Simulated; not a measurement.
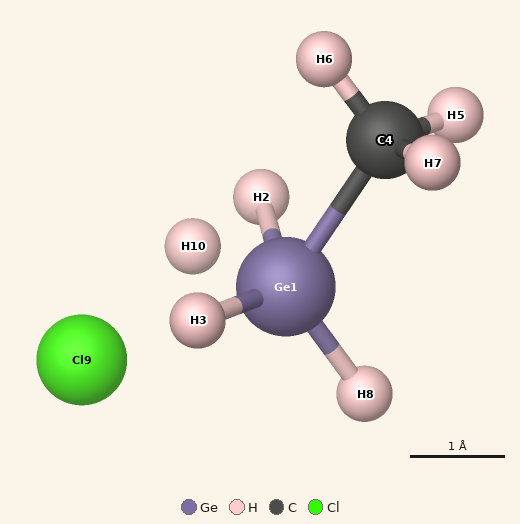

*The starting structure (ball-and-stick view, seen at a tilt; atoms are numbered from 1 in the order of the input). Sticks mark near contacts.*

Bond lengths as drawn: C–Ge 1.97 Å, C–H 1.10 Å and Ge–H 1.54 to 1.87 Å.

Molecular dynamics, with input and output: CH7ClGe (part 1 of 4)

CH7ClGe, computed with RKS PBE-D4/def2-mTZVP.

It belongs to a series of runs on one base structure; here: dynamics from the highest image of the converged band. Figures and captions count atoms from 1; the log counts them from 0 in places.

## Input file
```yaml
crystal:
  periodic: [false, false, false]
  atoms:
    - { symbol: Ge, position_ang: [0.152159, -0.130263, -0.297233] }
    - { symbol: H, position_ang: [-0.54469, -0.198833, 1.43848] }
    - { symbol: H, position_ang: [1.577504, 0.119901, -0.84025] }
    - { symbol: C, position_ang: [-0.841288, 1.569134, -0.430505] }
    - { symbol: H, position_ang: [-1.890855, 1.450027, -0.134801] }
    - { symbol: H, position_ang: [-0.377025, 2.336668, 0.203163] }
    - { symbol: H, position_ang: [-0.795523, 1.917071, -1.474391] }
    - { symbol: H, position_ang: [-0.605143, -1.342038, -0.868481] }
    - { symbol: Cl, position_ang: [1.558607, -1.722077, 1.392356] }
    - { symbol: H, position_ang: [0.135652, -0.775191, 1.635059] }
basis:
  gaussian: { orbitals: def2-mTZVP }
hamiltonian:
  xc: pbe
  dispersion: d4
md:
  timestep: 0.5
  n_steps: 200
  ensemble: nve
  temperature: 100.0
  initial_velocities: maxwell_boltzmann
  seed: 6026
```

Machine: 2 threads of Arm Neoverse V1, 24 GiB of memory available, shared host.

Launch command:
```bash
dft run input.yaml --threads 2 --pin off --max-ram 3072MiB --backend cpu --events-out ev --progress --plain --runs-dir out
```

## Output
```
Engine: dft, aarch64-unknown-linux-gnu
Functional definition: PBE
  parameter kappa = 0.804
  parameter beta = 0.06672455060314922
  exchange = pbe_x(kappa = kappa, mu = beta*pi^2/3)
  correlation = pbe_c(beta = beta)
1064 factors; their error is unknown
mean field evaluation 1: about -70166.2340 eV, gradient 6.7e1 eV
mean field evaluation 2: about -70148.5575 eV, gradient 9.9e1 eV
mean field evaluation 4: about -70175.0089 eV, gradient 8.7e0 eV
mean field evaluation 8: about -70175.2504 eV, gradient 1.4e-1 eV
mean field evaluation 16: about -70175.2034 eV, gradient 2.2e-4 eV
mean field -70175.20344116 eV, -2578.8911600012 hartree, gradient 1.7e-5 eV, S^2 0.000000; 0 other end points of the search recorded, 0 dependent functions left out
the calculation of the forces begins
reference -70175.20348349 eV, -2578.8911615571 hartree; 31, 31 occupied and 67, 67 virtual orbitals, 1064 factors
md step     0: t =     0.00 fs  T =   100.0 K  F+E_penalty+E_count = -70175.37934180 eV  E_kin = 0.103408 eV  conserved = -70175.27593380 eV  (28 SCF iters)
these checks for a lower state are left out or cut short: starts, cluster_reference, orbital_swaps, neighbouring_geometries, increment
1064 factors; their error is unknown
mean field -70175.20169835 eV, -2578.8910959543 hartree, gradient 2.3e-5 eV, S^2 0.000000; 0 other end points of the search recorded, 0 dependent functions left out
the calculation of the forces begins
reference -70175.20174065 eV, -2578.8910975086 hartree; 31, 31 occupied and 67, 67 virtual orbitals, 1064 factors
md step     1: t =     0.50 fs  T =    98.3 K  F+E_penalty+E_count = -70175.37758018 eV  E_kin = 0.101667 eV  conserved = -70175.27591295 eV  (31 SCF iters)
[... from here on the SCF iterations and repeated set-up lines of each step are left out, up to the last step ...]
md step     2: t =     1.00 fs  T =    93.5 K  F+E_penalty+E_count = -70175.37255094 eV  E_kin = 0.096712 eV  conserved = -70175.27583895 eV  (31 SCF iters)
md step     3: t =     1.50 fs  T =    86.8 K  F+E_penalty+E_count = -70175.36544193 eV  E_kin = 0.089710 eV  conserved = -70175.27573145 eV  (31 SCF iters)
md step     4: t =     2.00 fs  T =    79.6 K  F+E_penalty+E_count = -70175.35795016 eV  E_kin = 0.082326 eV  conserved = -70175.27562464 eV  (31 SCF iters)
md step     5: t =     2.50 fs  T =    73.7 K  F+E_penalty+E_count = -70175.35175084 eV  E_kin = 0.076196 eV  conserved = -70175.27555446 eV  (31 SCF iters)
md step     6: t =     3.00 fs  T =    70.0 K  F+E_penalty+E_count = -70175.34794368 eV  E_kin = 0.072401 eV  conserved = -70175.27554305 eV  (31 SCF iters)
md step     7: t =     3.50 fs  T =    68.8 K  F+E_penalty+E_count = -70175.34671422 eV  E_kin = 0.071126 eV  conserved = -70175.27558848 eV  (31 SCF iters)
md step     8: t =     4.00 fs  T =    69.3 K  F+E_penalty+E_count = -70175.34736294 eV  E_kin = 0.071697 eV  conserved = -70175.27566633 eV  (31 SCF iters)
md step     9: t =     4.50 fs  T =    70.5 K  F+E_penalty+E_count = -70175.34867737 eV  E_kin = 0.072935 eV  conserved = -70175.27574225 eV  (31 SCF iters)
md step    10: t =     5.00 fs  T =    71.2 K  F+E_penalty+E_count = -70175.34946140 eV  E_kin = 0.073674 eV  conserved = -70175.27578692 eV  (31 SCF iters)
md step    11: t =     5.50 fs  T =    70.8 K  F+E_penalty+E_count = -70175.34899254 eV  E_kin = 0.073206 eV  conserved = -70175.27578644 eV  (31 SCF iters)
md step    12: t =     6.00 fs  T =    69.1 K  F+E_penalty+E_count = -70175.34724968 eV  E_kin = 0.071506 eV  conserved = -70175.27574363 eV  (31 SCF iters)
md step    13: t =     6.50 fs  T =    66.9 K  F+E_penalty+E_count = -70175.34488020 eV  E_kin = 0.069207 eV  conserved = -70175.27567351 eV  (31 SCF iters)
md step    14: t =     7.00 fs  T =    65.2 K  F+E_penalty+E_count = -70175.34297124 eV  E_kin = 0.067375 eV  conserved = -70175.27559659 eV  (31 SCF iters)
md step    15: t =     7.50 fs  T =    65.0 K  F+E_penalty+E_count = -70175.34273021 eV  E_kin = 0.067198 eV  conserved = -70175.27553257 eV  (31 SCF iters)
md step    16: t =     8.00 fs  T =    67.4 K  F+E_penalty+E_count = -70175.34517217 eV  E_kin = 0.069676 eV  conserved = -70175.27549594 eV  (31 SCF iters)
md step    17: t =     8.50 fs  T =    72.9 K  F+E_penalty+E_count = -70175.35088381 eV  E_kin = 0.075389 eV  conserved = -70175.27549435 eV  (30 SCF iters)
md step    18: t =     9.00 fs  T =    81.6 K  F+E_penalty+E_count = -70175.35990072 eV  E_kin = 0.084374 eV  conserved = -70175.27552721 eV  (30 SCF iters)
md step    19: t =     9.50 fs  T =    93.0 K  F+E_penalty+E_count = -70175.37171650 eV  E_kin = 0.096130 eV  conserved = -70175.27558607 eV  (31 SCF iters)
md step    20: t =    10.00 fs  T =   106.1 K  F+E_penalty+E_count = -70175.38542087 eV  E_kin = 0.109765 eV  conserved = -70175.27565538 eV  (30 SCF iters)
md step    21: t =    10.50 fs  T =   120.1 K  F+E_penalty+E_count = -70175.39994937 eV  E_kin = 0.124234 eV  conserved = -70175.27571532 eV  (30 SCF iters)
md step    22: t =    11.00 fs  T =   134.1 K  F+E_penalty+E_count = -70175.41439903 eV  E_kin = 0.138653 eV  conserved = -70175.27574621 eV  (30 SCF iters)
md step    23: t =    11.50 fs  T =   147.6 K  F+E_penalty+E_count = -70175.42833533 eV  E_kin = 0.152600 eV  conserved = -70175.27573497 eV  (31 SCF iters)
md step    24: t =    12.00 fs  T =   160.8 K  F+E_penalty+E_count = -70175.44198826 eV  E_kin = 0.166306 eV  conserved = -70175.27568197 eV  (30 SCF iters)
md step    25: t =    12.50 fs  T =   174.7 K  F+E_penalty+E_count = -70175.45623672 eV  E_kin = 0.180632 eV  conserved = -70175.27560429 eV  (31 SCF iters)
md step    26: t =    13.00 fs  T =   190.3 K  F+E_penalty+E_count = -70175.47233535 eV  E_kin = 0.196803 eV  conserved = -70175.27553217 eV  (30 SCF iters)
md step    27: t =    13.50 fs  T =   208.8 K  F+E_penalty+E_count = -70175.49144434 eV  E_kin = 0.215947 eV  conserved = -70175.27549770 eV  (31 SCF iters)
md step    28: t =    14.00 fs  T =   230.8 K  F+E_penalty+E_count = -70175.51413773 eV  E_kin = 0.238618 eV  conserved = -70175.27551979 eV  (30 SCF iters)
md step    29: t =    14.50 fs  T =   255.8 K  F+E_penalty+E_count = -70175.54011296 eV  E_kin = 0.264518 eV  conserved = -70175.27559487 eV  (30 SCF iters)
md step    30: t =    15.00 fs  T =   282.9 K  F+E_penalty+E_count = -70175.56824594 eV  E_kin = 0.292548 eV  conserved = -70175.27569791 eV  (30 SCF iters)
md step    31: t =    15.50 fs  T =   310.6 K  F+E_penalty+E_count = -70175.59697183 eV  E_kin = 0.321177 eV  conserved = -70175.27579444 eV  (31 SCF iters)
md step    32: t =    16.00 fs  T =   337.5 K  F+E_penalty+E_count = -70175.62481487 eV  E_kin = 0.348960 eV  conserved = -70175.27585511 eV  (31 SCF iters)
md step    33: t =    16.50 fs  T =   362.6 K  F+E_penalty+E_count = -70175.65084367 eV  E_kin = 0.374978 eV  conserved = -70175.27586564 eV  (31 SCF iters, 3 dispersion substeps)
md step    34: t =    17.00 fs  T =   385.9 K  F+E_penalty+E_count = -70175.67489758 eV  E_kin = 0.399068 eV  conserved = -70175.27583001 eV  (30 SCF iters, 3 dispersion substeps)
md step    35: t =    17.50 fs  T =   407.9 K  F+E_penalty+E_count = -70175.69754408 eV  E_kin = 0.421780 eV  conserved = -70175.27576403 eV  (30 SCF iters, 3 dispersion substeps)
md step    36: t =    18.00 fs  T =   429.5 K  F+E_penalty+E_count = -70175.71983622 eV  E_kin = 0.444147 eV  conserved = -70175.27568927 eV  (31 SCF iters, 3 dispersion substeps)
md step    37: t =    18.50 fs  T =   451.9 K  F+E_penalty+E_count = -70175.74297413 eV  E_kin = 0.467348 eV  conserved = -70175.27562663 eV  (30 SCF iters, 3 dispersion substeps)
md step    38: t =    19.00 fs  T =   476.2 K  F+E_penalty+E_count = -70175.76797200 eV  E_kin = 0.492380 eV  conserved = -70175.27559188 eV  (30 SCF iters, 3 dispersion substeps)
md step    39: t =    19.50 fs  T =   502.7 K  F+E_penalty+E_count = -70175.79540231 eV  E_kin = 0.519809 eV  conserved = -70175.27559370 eV  (30 SCF iters, 3 dispersion substeps)
md step    40: t =    20.00 fs  T =   531.5 K  F+E_penalty+E_count = -70175.82525540 eV  E_kin = 0.549623 eV  conserved = -70175.27563260 eV  (30 SCF iters, 3 dispersion substeps)
md step    41: t =    20.50 fs  T =   562.1 K  F+E_penalty+E_count = -70175.85692993 eV  E_kin = 0.581229 eV  conserved = -70175.27570119 eV  (29 SCF iters, 3 dispersion substeps)
md step    42: t =    21.00 fs  T =   593.3 K  F+E_penalty+E_count = -70175.88935140 eV  E_kin = 0.613566 eV  conserved = -70175.27578519 eV  (31 SCF iters, 3 dispersion substeps)
md step    43: t =    21.50 fs  T =   624.1 K  F+E_penalty+E_count = -70175.92120106 eV  E_kin = 0.645335 eV  conserved = -70175.27586561 eV  (33 SCF iters, 3 dispersion substeps)
md step    44: t =    22.00 fs  T =   653.0 K  F+E_penalty+E_count = -70175.95121830 eV  E_kin = 0.675296 eV  conserved = -70175.27592265 eV  (33 SCF iters, 3 dispersion substeps)
md step    45: t =    22.50 fs  T =   679.4 K  F+E_penalty+E_count = -70175.97851397 eV  E_kin = 0.702573 eV  conserved = -70175.27594059 eV  (32 SCF iters, 3 dispersion substeps)
md step    46: t =    23.00 fs  T =   702.9 K  F+E_penalty+E_count = -70176.00281135 eV  E_kin = 0.726897 eV  conserved = -70175.27591394 eV  (33 SCF iters, 3 dispersion substeps)
md step    47: t =    23.50 fs  T =   724.0 K  F+E_penalty+E_count = -70176.02452392 eV  E_kin = 0.748672 eV  conserved = -70175.27585181 eV  (33 SCF iters, 3 dispersion substeps)
md step    48: t =    24.00 fs  T =   743.5 K  F+E_penalty+E_count = -70176.04461080 eV  E_kin = 0.768834 eV  conserved = -70175.27577633 eV  (33 SCF iters, 3 dispersion substeps)
md step    49: t =    24.50 fs  T =   762.5 K  F+E_penalty+E_count = -70176.06423050 eV  E_kin = 0.788514 eV  conserved = -70175.27571601 eV  (32 SCF iters, 3 dispersion substeps)
md step    50: t =    25.00 fs  T =   782.0 K  F+E_penalty+E_count = -70176.08430498 eV  E_kin = 0.808612 eV  conserved = -70175.27569333 eV  (32 SCF iters, 3 dispersion substeps)
md step    51: t =    25.50 fs  T =   802.1 K  F+E_penalty+E_count = -70176.10517502 eV  E_kin = 0.829460 eV  conserved = -70175.27571502 eV  (31 SCF iters, 3 dispersion substeps)
md step    52: t =    26.00 fs  T =   822.7 K  F+E_penalty+E_count = -70176.12649943 eV  E_kin = 0.850731 eV  conserved = -70175.27576851 eV  (32 SCF iters, 3 dispersion substeps)
md step    53: t =    26.50 fs  T =   842.9 K  F+E_penalty+E_count = -70176.14744386 eV  E_kin = 0.871615 eV  conserved = -70175.27582874 eV  (31 SCF iters, 3 dispersion substeps)
md step    54: t =    27.00 fs  T =   861.8 K  F+E_penalty+E_count = -70176.16706209 eV  E_kin = 0.891192 eV  conserved = -70175.27586993 eV  (31 SCF iters, 3 dispersion substeps)
md step    55: t =    27.50 fs  T =   878.9 K  F+E_penalty+E_count = -70176.18469412 eV  E_kin = 0.908818 eV  conserved = -70175.27587579 eV  (33 SCF iters, 3 dispersion substeps)
md step    56: t =    28.00 fs  T =   893.9 K  F+E_penalty+E_count = -70176.20022212 eV  E_kin = 0.924378 eV  conserved = -70175.27584419 eV  (33 SCF iters, 3 dispersion substeps)
md step    57: t =    28.50 fs  T =   907.4 K  F+E_penalty+E_count = -70176.21411131 eV  E_kin = 0.938326 eV  conserved = -70175.27578515 eV  (30 SCF iters, 3 dispersion substeps)
md step    58: t =    29.00 fs  T =   920.2 K  F+E_penalty+E_count = -70176.22725992 eV  E_kin = 0.951544 eV  conserved = -70175.27571560 eV  (33 SCF iters, 3 dispersion substeps)
md step    59: t =    29.50 fs  T =   933.3 K  F+E_penalty+E_count = -70176.24073897 eV  E_kin = 0.965086 eV  conserved = -70175.27565302 eV  (33 SCF iters, 3 dispersion substeps)
md step    60: t =    30.00 fs  T =   947.6 K  F+E_penalty+E_count = -70176.25551565 eV  E_kin = 0.979904 eV  conserved = -70175.27561145 eV  (33 SCF iters, 3 dispersion substeps)
md step    61: t =    30.50 fs  T =   963.8 K  F+E_penalty+E_count = -70176.27223014 eV  E_kin = 0.996631 eV  conserved = -70175.27559897 eV  (33 SCF iters, 3 dispersion substeps)
md step    62: t =    31.00 fs  T =   982.0 K  F+E_penalty+E_count = -70176.29106668 eV  E_kin = 1.015450 eV  conserved = -70175.27561640 eV  (33 SCF iters, 3 dispersion substeps)
md step    63: t =    31.50 fs  T =  1001.9 K  F+E_penalty+E_count = -70176.31173535 eV  E_kin = 1.036077 eV  conserved = -70175.27565850 eV  (32 SCF iters, 3 dispersion substeps)
md step    64: t =    32.00 fs  T =  1023.0 K  F+E_penalty+E_count = -70176.33355878 eV  E_kin = 1.057845 eV  conserved = -70175.27571426 eV  (32 SCF iters, 3 dispersion substeps)
md step    65: t =    32.50 fs  T =  1044.3 K  F+E_penalty+E_count = -70176.35565053 eV  E_kin = 1.079882 eV  conserved = -70175.27576847 eV  (33 SCF iters, 3 dispersion substeps)
md step    66: t =    33.00 fs  T =  1065.1 K  F+E_penalty+E_count = -70176.37715673 eV  E_kin = 1.101352 eV  conserved = -70175.27580478 eV  (32 SCF iters, 3 dispersion substeps)
md step    67: t =    33.50 fs  T =  1084.7 K  F+E_penalty+E_count = -70176.39751403 eV  E_kin = 1.121704 eV  conserved = -70175.27580962 eV  (32 SCF iters, 3 dispersion substeps)
md step    68: t =    34.00 fs  T =  1103.3 K  F+E_penalty+E_count = -70176.41665797 eV  E_kin = 1.140881 eV  conserved = -70175.27577727 eV  (33 SCF iters, 3 dispersion substeps)
md step    69: t =    34.50 fs  T =  1121.2 K  F+E_penalty+E_count = -70176.43510331 eV  E_kin = 1.159389 eV  conserved = -70175.27571425 eV  (33 SCF iters, 3 dispersion substeps)
md step    70: t =    35.00 fs  T =  1139.4 K  F+E_penalty+E_count = -70176.45383321 eV  E_kin = 1.178193 eV  conserved = -70175.27564015 eV  (33 SCF iters, 3 dispersion substeps)
md step    71: t =    35.50 fs  T =  1158.9 K  F+E_penalty+E_count = -70176.47399054 eV  E_kin = 1.198408 eV  conserved = -70175.27558263 eV  (32 SCF iters, 3 dispersion substeps)
md step    72: t =    36.00 fs  T =  1180.6 K  F+E_penalty+E_count = -70176.49645264 eV  E_kin = 1.220886 eV  conserved = -70175.27556672 eV  (33 SCF iters, 3 dispersion substeps)
md step    73: t =    36.50 fs  T =  1204.8 K  F+E_penalty+E_count = -70176.52145112 eV  E_kin = 1.245848 eV  conserved = -70175.27560309 eV  (32 SCF iters, 3 dispersion substeps)
md step    74: t =    37.00 fs  T =  1230.8 K  F+E_penalty+E_count = -70176.54841112 eV  E_kin = 1.272728 eV  conserved = -70175.27568285 eV  (32 SCF iters, 3 dispersion substeps)
md step    75: t =    37.50 fs  T =  1257.5 K  F+E_penalty+E_count = -70176.57609451 eV  E_kin = 1.300314 eV  conserved = -70175.27578028 eV  (32 SCF iters, 3 dispersion substeps)
md step    76: t =    38.00 fs  T =  1283.4 K  F+E_penalty+E_count = -70176.60299306 eV  E_kin = 1.327128 eV  conserved = -70175.27586509 eV  (50 SCF iters, 3 dispersion substeps)
md step    77: t =    38.50 fs  T =  1307.3 K  F+E_penalty+E_count = -70176.62779660 eV  E_kin = 1.351883 eV  conserved = -70175.27591389 eV  (33 SCF iters, 3 dispersion substeps)
md step    78: t =    39.00 fs  T =  1328.6 K  F+E_penalty+E_count = -70176.64975373 eV  E_kin = 1.373836 eV  conserved = -70175.27591791 eV  (33 SCF iters, 3 dispersion substeps)
md step    79: t =    39.50 fs  T =  1347.0 K  F+E_penalty+E_count = -70176.66881473 eV  E_kin = 1.392932 eV  conserved = -70175.27588246 eV  (32 SCF iters, 3 dispersion substeps)
md step    80: t =    40.00 fs  T =  1363.3 K  F+E_penalty+E_count = -70176.68555552 eV  E_kin = 1.409734 eV  conserved = -70175.27582190 eV  (32 SCF iters, 3 dispersion substeps)
md step    81: t =    40.50 fs  T =  1378.2 K  F+E_penalty+E_count = -70176.70095298 eV  E_kin = 1.425199 eV  conserved = -70175.27575422 eV  (33 SCF iters, 3 dispersion substeps)
md step    82: t =    41.00 fs  T =  1392.9 K  F+E_penalty+E_count = -70176.71610097 eV  E_kin = 1.440405 eV  conserved = -70175.27569600 eV  (32 SCF iters, 3 dispersion substeps)
md step    83: t =    41.50 fs  T =  1408.3 K  F+E_penalty+E_count = -70176.73194461 eV  E_kin = 1.456285 eV  conserved = -70175.27565948 eV  (32 SCF iters, 3 dispersion substeps)
md step    84: t =    42.00 fs  T =  1424.9 K  F+E_penalty+E_count = -70176.74908162 eV  E_kin = 1.473430 eV  conserved = -70175.27565137 eV  (33 SCF iters, 3 dispersion substeps)
md step    85: t =    42.50 fs  T =  1442.8 K  F+E_penalty+E_count = -70176.76765400 eV  E_kin = 1.491982 eV  conserved = -70175.27567207 eV  (32 SCF iters, 3 dispersion substeps)
md step    86: t =    43.00 fs  T =  1461.8 K  F+E_penalty+E_count = -70176.78734096 eV  E_kin = 1.511625 eV  conserved = -70175.27571581 eV  (32 SCF iters, 3 dispersion substeps)
md step    87: t =    43.50 fs  T =  1481.2 K  F+E_penalty+E_count = -70176.80745284 eV  E_kin = 1.531681 eV  conserved = -70175.27577152 eV  (32 SCF iters, 3 dispersion substeps)
md step    88: t =    44.00 fs  T =  1500.2 K  F+E_penalty+E_count = -70176.82711325 eV  E_kin = 1.551289 eV  conserved = -70175.27582400 eV  (33 SCF iters, 3 dispersion substeps)
md step    89: t =    44.50 fs  T =  1517.9 K  F+E_penalty+E_count = -70176.84550249 eV  E_kin = 1.569645 eV  conserved = -70175.27585713 eV  (32 SCF iters, 3 dispersion substeps)
md step    90: t =    45.00 fs  T =  1534.0 K  F+E_penalty+E_count = -70176.86211156 eV  E_kin = 1.586253 eV  conserved = -70175.27585850 eV  (32 SCF iters, 3 dispersion substeps)
md step    91: t =    45.50 fs  T =  1548.3 K  F+E_penalty+E_count = -70176.87693440 eV  E_kin = 1.601110 eV  conserved = -70175.27582449 eV  (32 SCF iters, 3 dispersion substeps)
md step    92: t =    46.00 fs  T =  1561.5 K  F+E_penalty+E_count = -70176.89051675 eV  E_kin = 1.614752 eV  conserved = -70175.27576443 eV  (32 SCF iters, 3 dispersion substeps)
md step    93: t =    46.50 fs  T =  1574.4 K  F+E_penalty+E_count = -70176.90380600 eV  E_kin = 1.628106 eV  conserved = -70175.27569960 eV  (33 SCF iters, 3 dispersion substeps)
md step    94: t =    47.00 fs  T =  1588.0 K  F+E_penalty+E_count = -70176.91781929 eV  E_kin = 1.642163 eV  conserved = -70175.27565625 eV  (32 SCF iters, 3 dispersion substeps)
md step    95: t =    47.50 fs  T =  1603.0 K  F+E_penalty+E_count = -70176.93324033 eV  E_kin = 1.657586 eV  conserved = -70175.27565421 eV  (32 SCF iters, 3 dispersion substeps)
md step    96: t =    48.00 fs  T =  1619.2 K  F+E_penalty+E_count = -70176.95011707 eV  E_kin = 1.674420 eV  conserved = -70175.27569720 eV  (32 SCF iters, 3 dispersion substeps)
md step    97: t =    48.50 fs  T =  1636.3 K  F+E_penalty+E_count = -70176.96780488 eV  E_kin = 1.692034 eV  conserved = -70175.27577058 eV  (32 SCF iters, 3 dispersion substeps)
md step    98: t =    49.00 fs  T =  1653.0 K  F+E_penalty+E_count = -70176.98518648 eV  E_kin = 1.709337 eV  conserved = -70175.27584906 eV  (32 SCF iters, 3 dispersion substeps)
md step    99: t =    49.50 fs  T =  1668.3 K  F+E_penalty+E_count = -70177.00106047 eV  E_kin = 1.725153 eV  conserved = -70175.27590781 eV  (31 SCF iters, 3 dispersion substeps)
md step   100: t =    50.00 fs  T =  1681.3 K  F+E_penalty+E_count = -70177.01452266 eV  E_kin = 1.738590 eV  conserved = -70175.27593270 eV  (31 SCF iters, 3 dispersion substeps)
md step   101: t =    50.50 fs  T =  1691.6 K  F+E_penalty+E_count = -70177.02519216 eV  E_kin = 1.749270 eV  conserved = -70175.27592258 eV  (31 SCF iters, 3 dispersion substeps)
```

Cost: the PBE-D4/def2-mTZVP dynamics run behind this (10 atoms in its input) needed 5.5 min on 2 threads of Arm Neoverse V1. The machine was shared, so the time is rough. The program was a development build.
